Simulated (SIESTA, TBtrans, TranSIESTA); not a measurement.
# Rh chain with one bond drawn out by 2.0 Å: current against bias, fitted and tested on a withheld row

System: Rh chain with one bond drawn out by 2.0 Å, 12 Rh in the cell. Cell as run: a = 9.000, b = 9.000, c = 29.600 Å, angles 90.0, 90.0, 90.0°, 12 atoms.

Method: PBE, numerical atomic orbitals (SZP), PseudoDojo norm-conserving files converted to PSML; open system by non-equilibrium Green functions (SIESTA 5.4.2, TranSIESTA 5.4.2 and TBtrans 5.4.2). The geometry stands as built, unrelaxed; at zero bias the first case bears forces up to 1.1 eV/Å on atoms away from the electrode layers. No spin polarisation was allowed, although thin structures of Rh can carry moments.

Current through one cell, both spins, from the zero-bias transmission.

Results; the value marked ? is withheld:

```
bias (V)  current (μA)
       0          0.00
    0.25          7.84
     0.5         15.68
    0.75         23.53
       1             ?
    1.25         39.25
     1.5         47.12
```

**Question.** Choose a law, fit it, and give the withheld current (bias = 1 V).

**Law.** With a transmission fixed at zero bias and a window split evenly, the current is odd in the bias: the first term is the conductance and the next ones follow the change of the transmission across the window. In symbols, I = c1 V + c3 V³ + c5 V⁵, with current in μA.

**Fit.** Least squares on 5 rows gives c1 = 31.3532, c3 = 0.037371 and c5 = -0.0047354.

```
bias (V)  computed     fit  computed − fit
    0.25      7.84   7.839           0.001
     0.5     15.68  15.681          -0.001
    0.75     23.53  23.530           0.000
    1.25     39.25  39.250           0.000
     1.5     47.12  47.120           0.000
```

In this fit the linear term is a conductance of 0.405 G₀ (G₀ = 77.48 μS).

**Prediction.** At bias = 1 V the law predicts 31.386 μA. The computed value is 31.39 μA, within one unit of its last digit of the prediction. The row lies between fitted rows, so this is an interpolation. The miss is of the size of the rounding of the printed values.

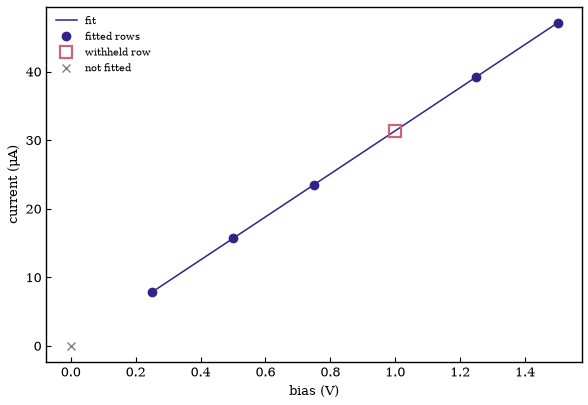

The rows, the fitted law and the withheld row.

Measured cost of this study's runs, whether or not they are used above (TBtrans, transmission, PBE, Rh, 12 atoms, k-mesh 1×1×2, basis SZP, transverse mesh 1×1): 6 runs, 1.9 s each, on 4 MPI ranks of Arm Neoverse N1, shared host.

Each time is that of one step. Some steps read the files of earlier runs, which need not all be listed here.

[Logs are printed without paths, hosts, clocks, repeated set-up lines and the standing remarks that a program may print on its own settings, such as how far it seeks lower states.]

[Hosts, paths, dates, database ids (printed as entryN), source tags and the programs' standing remarks are cut or masked in the printed files.]
